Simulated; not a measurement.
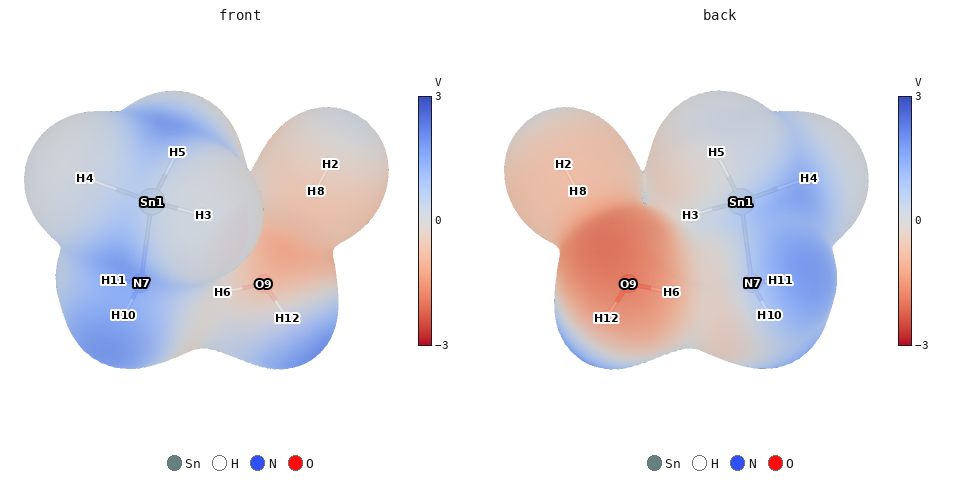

Figure. H5NSn···H2···H2O. The molecular electrostatic potential painted on the density surface at 0.002 e/bohr³, seen from the front and from behind; the colour scale runs from red (negative) to blue (positive).

The product side of a reaction path; geometry: PBE0-D4/def2-TZVP; core potentials replace the inner electrons of Sn.

Method: RKS PBE0-D4/def2-TZVPP.

The calculation's input:

```
crystal:
  periodic: [false, false, false]
  atoms:
    - {symbol: Sn, position_ang: [-0.761678, 0.678232, -1.166451]}
    - {symbol: H, position_ang: [-0.072575, -3.281823, -0.453783]}
    - {symbol: H, position_ang: [0.522671, -0.093689, -1.968210]}
    - {symbol: H, position_ang: [-1.482586, 1.849514, -2.190553]}
    - {symbol: H, position_ang: [-1.932804, -0.386797, -0.554325]}
    - {symbol: H, position_ang: [0.715973, 0.017885, 1.319833]}
    - {symbol: N, position_ang: [0.081621, 1.585804, 0.473800]}
    - {symbol: H, position_ang: [0.119180, -2.758205, 0.047122]}
    - {symbol: O, position_ang: [0.857005, -0.923861, 1.547590]}
    - {symbol: H, position_ang: [0.760996, 2.291572, 0.215433]}
    - {symbol: H, position_ang: [-0.609799, 2.044960, 1.055210]}
    - {symbol: H, position_ang: [1.801997, -1.023593, 1.674334]}
basis:
  gaussian: {orbitals: def2-TZVPP}
hamiltonian: {xc: pbe0, dispersion: d4}
output: {orbitals: {seedname: orbitals}}
```

Run with:

```sh
dft run in.yaml --threads 4 --pin off --events-out ev --progress --plain --max-ram 9574MiB
```

Where is the surface potential most negative and most positive?

Answer. The most negative region (about −2.0 V, or −46 kcal/mol for a unit charge) lies over O9, the most positive (about +1.9 V, or +44 kcal/mol for a unit charge) over H10, H11 and H12. O9 is a likely acceptor of a hydrogen bond.

Cost: the PBE0-D4/def2-TZVPP run behind this (12 atoms in its input) needed 1.8 s (wall time) on 4 threads of Arm Neoverse V2. The host was shared, so the time is rough. The program was a development build.
